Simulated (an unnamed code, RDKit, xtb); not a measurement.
# C4H8F2SSi: which of the isomers drawn lies lowest?, part 2 of 2

A sample of isomers of C4H8F2SSi is drawn. Aim: find which of them has the lowest free energy at 298.15 K, then its properties. The sample is small against all isomers, and the most stable one of this formula need not be in it.

xtb, the unnamed code and PySCF; isolated molecules. Earlier steps stand in the parts before.

### 9 Last filter: a higher level

Single points at CCSD(T)/def2-SVP + MP2/def2-TZVPP - MP2/def2-SVP on the refined geometries decide the order.

c159b, CCSD(T)/def2-SVP:

File input.yaml:

```yaml
crystal:
  periodic: [false, false, false]
  atoms:
    - symbol: C
      position_ang: [0.624934, -1.780209, -1.675861]
    - symbol: C
      position_ang: [-0.007357, -0.491048, 0.759903]
    - symbol: C
      position_ang: [-1.047284, -0.385504, 1.914625]
    - symbol: C
      position_ang: [-0.166708, 0.945390, 0.192117]
    - symbol: F
      position_ang: [-2.377684, 2.277836, 1.698869]
    - symbol: F
      position_ang: [0.177874, 1.130703, -1.127318]
    - symbol: S
      position_ang: [-0.650242, -1.760571, -0.385494]
    - symbol: Si
      position_ang: [-1.939350, 0.930530, 0.891036]
    - symbol: H
      position_ang: [1.617996, -1.941615, -1.228165]
    - symbol: H
      position_ang: [0.390068, -2.636245, -2.324533]
    - symbol: H
      position_ang: [0.622172, -0.855395, -2.264815]
    - symbol: H
      position_ang: [1.019608, -0.762570, 1.067327]
    - symbol: H
      position_ang: [-0.589568, 0.064906, 2.811601]
    - symbol: H
      position_ang: [-1.514064, -1.338893, 2.201996]
    - symbol: H
      position_ang: [-3.093669, 0.563646, 0.035961]
    - symbol: H
      position_ang: [0.449675, 1.632450, 0.809687]
basis:
  gaussian:
    orbitals: def2-SVP
correlation:
  method: ccsd_t
  frozen_orbitals: {H: 0, Si: 5, C: 1, S: 5, F: 1}
```

Command:

```bash
$ dft run input.yaml --threads 4 --pin off --max-ram 7830MiB --events-out events.jsonl --progress --plain --runs-dir runs
```

Log, shortened:

```text
Warning: RAYON_NUM_THREADS=4 ignored (pool sized by the plan → 4); use --threads N
Functional definition: HF
  name "HF"
[...]
1581 factors; integrals over basis functions are off by at most 1.6e-3 eV
[...]
mean field -28327.02704553 eV, -1040.9990431747 hartree, gradient 8.4e-7 eV, S^2 0.000000; 0 other end points of the search recorded, 0 dependent functions left out
16 core orbitals not correlated: weight in the atoms' cores, before any rotation towards them, 1.000 or more for the frozen orbitals, at most 0.000 for the correlated occupied ones
reference -28327.02704553 eV, -1040.9990431747 hartree; 24, 24 occupied and 120, 120 virtual orbitals, 1581 factors
second order -31.31325497 eV of doubles, -0.00000000 eV of singles
cycle   1  -32.23948895 eV  change   -9.3e-1 eV  update   1.2e-1
[...]
cycle   9  -33.19900151 eV  change   -3.2e-6 eV  update   2.2e-5
perturbative correction -0.94556832 eV, -0.0347489947 hartree
Total energy: -28361.17161535 eV, -1042.2538329717 hartree
```

It took 58 s on 4 threads of Arm Neoverse V1, shared host; peak memory 1.7 GiB.

### 10 c159b at MP2/def2-TZVPP

File input.yaml:

```yaml
crystal:
  periodic: [false, false, false]
  atoms:
    - {symbol: C, position_ang: [0.624934, -1.780209, -1.675861]}
    - {symbol: C, position_ang: [-0.007357, -0.491048, 0.759903]}
    - {symbol: C, position_ang: [-1.047284, -0.385504, 1.914625]}
    - {symbol: C, position_ang: [-0.166708, 0.945390, 0.192117]}
    - {symbol: F, position_ang: [-2.377684, 2.277836, 1.698869]}
    - {symbol: F, position_ang: [0.177874, 1.130703, -1.127318]}
    - {symbol: S, position_ang: [-0.650242, -1.760571, -0.385494]}
    - {symbol: Si, position_ang: [-1.939350, 0.930530, 0.891036]}
    - {symbol: H, position_ang: [1.617996, -1.941615, -1.228165]}
    - {symbol: H, position_ang: [0.390068, -2.636245, -2.324533]}
    - {symbol: H, position_ang: [0.622172, -0.855395, -2.264815]}
    - {symbol: H, position_ang: [1.019608, -0.762570, 1.067327]}
    - {symbol: H, position_ang: [-0.589568, 0.064906, 2.811601]}
    - {symbol: H, position_ang: [-1.514064, -1.338893, 2.201996]}
    - {symbol: H, position_ang: [-3.093669, 0.563646, 0.035961]}
    - {symbol: H, position_ang: [0.449675, 1.632450, 0.809687]}
basis:
  gaussian: {orbitals: def2-TZVPP}
total_charge: 0
correlation: {method: mp2, frozen_orbitals: {H: 0, Si: 5, C: 1, S: 5, F: 1}}
```

Command:

```bash
$ dft run input.yaml --threads 4 --pin off --max-ram 7830MiB --events-out events.jsonl --progress --plain --runs-dir runs
```

Log:

```text
Warning: RAYON_NUM_THREADS=4 ignored (pool sized by the plan → 4); use --threads N
[... 2 set-up lines as earlier in the session ...]
  exchange = exact_x
  correlation = 0
2283 factors; integrals over basis functions are off by at most 9.4e-4 eV
mean field evaluation 1: about -28340.1334 eV, gradient 4.3e1 eV
mean field evaluation 2: about -28340.5938 eV, gradient 4.4e1 eV
mean field evaluation 4: about -28345.2347 eV, gradient 5.3e0 eV
mean field evaluation 8: about -28345.3337 eV, gradient 3.3e-1 eV
mean field evaluation 16: about -28345.3342 eV, gradient 1.4e-6 eV
mean field -28345.33420882 eV, -1041.6718190166 hartree, gradient 1.4e-6 eV, S^2 0.000000; 0 other end points of the search recorded, 0 dependent functions left out
16 core orbitals not correlated: weight in the atoms' cores, before any rotation towards them, 1.000 or more for the frozen orbitals, at most 0.000 for the correlated occupied ones
reference -28345.33420882 eV, -1041.6718190166 hartree; 24, 24 occupied and 342, 342 virtual orbitals, 2283 factors
second order -40.04429230 eV of doubles, -0.00000000 eV of singles
Total energy: -28385.37850112 eV, -1043.1434196155 hartree
```

It took 14 s on 4 threads of Arm Neoverse V1, shared host; peak memory 1.6 GiB.

### 11 c912c at CCSD(T)/def2-SVP

File input.yaml:

```yaml
crystal:
  periodic: [false, false, false]
  atoms:
    - symbol: C
      position_ang: [0.794409, -2.914312, 0.758933]
    - symbol: C
      position_ang: [-0.263210, -2.105330, 0.585664]
    - symbol: C
      position_ang: [-1.660246, -2.572904, 0.302142]
    - symbol: C
      position_ang: [1.582518, -0.004908, 0.450427]
    - symbol: F
      position_ang: [2.356255, -0.252280, 1.598514]
    - symbol: F
      position_ang: [1.263369, 2.135631, -1.440563]
    - symbol: S
      position_ang: [-0.161602, -0.326966, 0.692205]
    - symbol: Si
      position_ang: [1.872777, 1.827534, 0.033885]
    - symbol: H
      position_ang: [0.669145, -3.995581, 0.648604]
    - symbol: H
      position_ang: [1.783169, -2.539813, 1.032613]
    - symbol: H
      position_ang: [-2.363631, -2.196781, 1.064254]
    - symbol: H
      position_ang: [-2.014050, -2.201098, -0.673602]
    - symbol: H
      position_ang: [-1.706975, -3.671200, 0.305062]
    - symbol: H
      position_ang: [1.947434, -0.682115, -0.344066]
    - symbol: H
      position_ang: [1.183860, 2.677983, 1.037349]
    - symbol: H
      position_ang: [3.338673, 2.064306, 0.004206]
basis:
  gaussian: {orbitals: def2-SVP}
correlation: {method: ccsd_t, frozen_orbitals: {H: 0, Si: 5, C: 1, S: 5, F: 1}}
```

Command:

```bash
$ dft run input.yaml --threads 4 --pin off --max-ram 7830MiB --events-out events.jsonl --progress --plain --runs-dir runs
```

Log, shortened:

```text
Warning: RAYON_NUM_THREADS=4 ignored (pool sized by the plan → 4); use --threads N
[... 2 set-up lines as earlier in the session ...]
[...]
1577 factors; integrals over basis functions are off by at most 1.6e-3 eV
[...]
mean field -28326.88068860 eV, -1040.9936646569 hartree, gradient 1.2e-6 eV, S^2 0.000000; 0 other end points of the search recorded, 0 dependent functions left out; unrestricted orbitals would lower it
16 core orbitals not correlated: weight in the atoms' cores, before any rotation towards them, 1.000 or more for the frozen orbitals, at most 0.000 for the correlated occupied ones
reference -28326.88068860 eV, -1040.9936646569 hartree; 24, 24 occupied and 120, 120 virtual orbitals, 1577 factors
second order -31.15408559 eV of doubles, -0.00000000 eV of singles
cycle   1  -32.08287375 eV  change   -9.3e-1 eV  update   1.3e-1
[...]
cycle   9  -33.11223977 eV  change   -1.4e-5 eV  update   3.1e-5
perturbative correction -0.96873658 eV, -0.0356004127 hartree
Total energy: -28360.96166495 eV, -1042.2461174367 hartree
```

It took 62 s on 4 threads of Arm Neoverse V1, shared host; peak memory 1.7 GiB.

For c912c the log finds that unrestricted Hartree-Fock orbitals lie lower, a sign to watch the closed-shell reference there.

### 12 The ranking

Energies in kcal/mol from c159b; G adds the thermal terms to the CCSD(T)/def2-SVP + MP2/def2-TZVPP - MP2/def2-SVP energy. The columns left of the relaxed level are at the tight-binding geometries.

```csv
label,SMILES,spin,GFN2-xTB,HF/STO-3G,r2SCAN-D4/def2-SVP,"r2SCAN-D4/def2-SVP, relaxed",HF/def2-SVP,MP2/def2-SVP,CCSD(T)/def2-SVP + MP2/def2-TZVPP - MP2/def2-SVP,G,share at equilibrium,T1
c159b,CS[C@@H]1C[Si@@H](F)[C@@H]1F,singlet,0.0,0.0,0.0,0.0,0.0,0.0,0.0,0.0,90.0 %,0.011
c912c,C=C(C)S[C@H](F)[SiH2]F,singlet,-0.7,25.6,6.6,7.5,3.4,7.0,5.0,1.3,10.0 %,0.012
c149a,CS[SiH2]C(C)=C(F)F,singlet,14.8,6.5,12.2,14.0,12.0,18.4,22.4,19.0,< 0.1 %,0.011
```

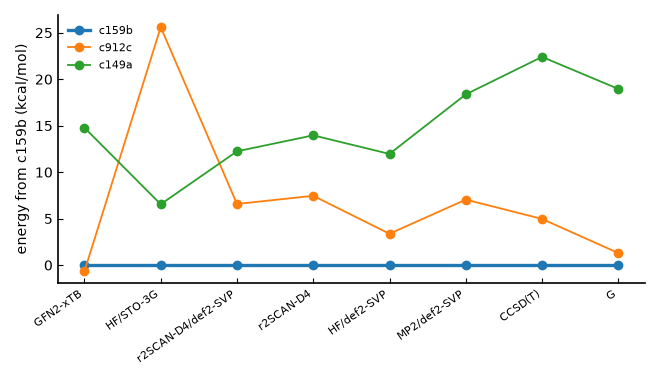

The finalists at each level, measured from c159b.

Lowest found: c159b, `CS[C@@H]1C[Si@@H](F)[C@@H]1F`, a singlet. Bond lengths: C2–C3 1.558 Å, C2–C4 1.553 Å, C4–F6 1.376 Å, C1–S7 1.814 Å, C2–S7 1.827 Å, C3–Si8 1.891 Å, C4–Si8 1.906 Å, F5–Si8 1.631 Å, C1–H9 1.101 Å, C1–H10 1.099 Å, C1–H11 1.096 Å, C2–H12 1.106 Å, C3–H13 1.103 Å, C3–H14 1.100 Å, Si8–H15 1.483 Å, C4–H16 1.111 Å. Some angles: C2–C3–Si8 87.8°, C3–C2–C4 98.0°, C3–C2–S7 106.1°, C4–C2–S7 112.2°, C2–C4–F6 116.7°, C2–C4–Si8 87.4°, F6–C4–Si8 125.8°, C1–S7–C2 101.9°, C3–Si8–C4 76.4°, C3–Si8–F5 115.7°.

```xyz
16

C     0.6249   -1.7802   -1.6759
C    -0.0074   -0.4910    0.7599
C    -1.0473   -0.3855    1.9146
C    -0.1667    0.9454    0.1921
F    -2.3777    2.2778    1.6989
F     0.1779    1.1307   -1.1273
S    -0.6502   -1.7606   -0.3855
Si   -1.9393    0.9305    0.8910
H     1.6180   -1.9416   -1.2282
H     0.3901   -2.6362   -2.3245
H     0.6222   -0.8554   -2.2648
H     1.0196   -0.7626    1.0673
H    -0.5896    0.0649    2.8116
H    -1.5141   -1.3389    2.2020
H    -3.0937    0.5636    0.0360
H     0.4497    1.6324    0.8097
```

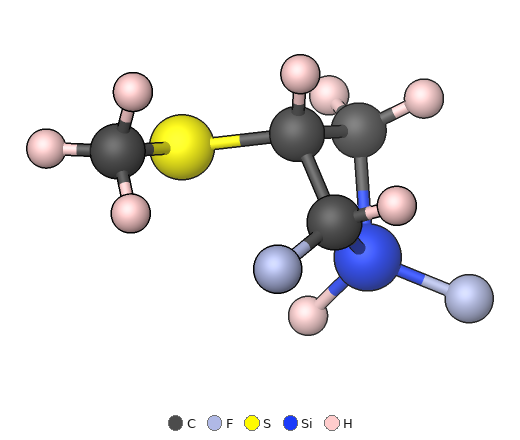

The lowest structure found, seen from a chosen angle (carbon dark grey, fluorine light blue, sulfur yellow, silicon blue, hydrogen pink).

### 13 What came out

This closing draws on all 2 parts.

| quantity | value |
| --- | --- |
| lowest structure found | CS[C@@H]1C[Si@@H](F)[C@@H]1F, singlet |
| next finalist | C=C(C)S[C@H](F)[SiH2]F, singlet, 1.3 kcal/mol higher in G |
| share at equilibrium, among the finalists | 90.0 % |
| funnel | 21 starts, 20 minima at GFN2-xTB, 13 screening runs, 3 relaxed, 3 ranked |

`CS[C@@H]1C[Si@@H](F)[C@@H]1F` comes out lowest. Its margin of 1.3 kcal/mol is inside the likely error of CCSD(T)/def2-SVP + MP2/def2-TZVPP - MP2/def2-SVP with harmonic terms (about 1.5 kcal/mol), so the order of the first two is not settled. r2SCAN-D4/def2-SVP, r2SCAN-D4/def2-SVP, relaxed, HF/def2-SVP and MP2/def2-SVP already put its bonding pattern lowest among the structures in one piece; GFN2-xTB favours the singlet C=C(C)S[C@H](F)[SiH2]F; HF/STO-3G favours the singlet C[C@@]1(F)[SiH2]CS[C@@H]1F (c921a, not a finalist). 7 minima inside the window were never screened. Lowest found is not proven lowest: the search is finite, and each finalist counts with one conformer. Only 6 drawn patterns were tried, so whole families of isomers are missing, and the result ranks this sample alone.
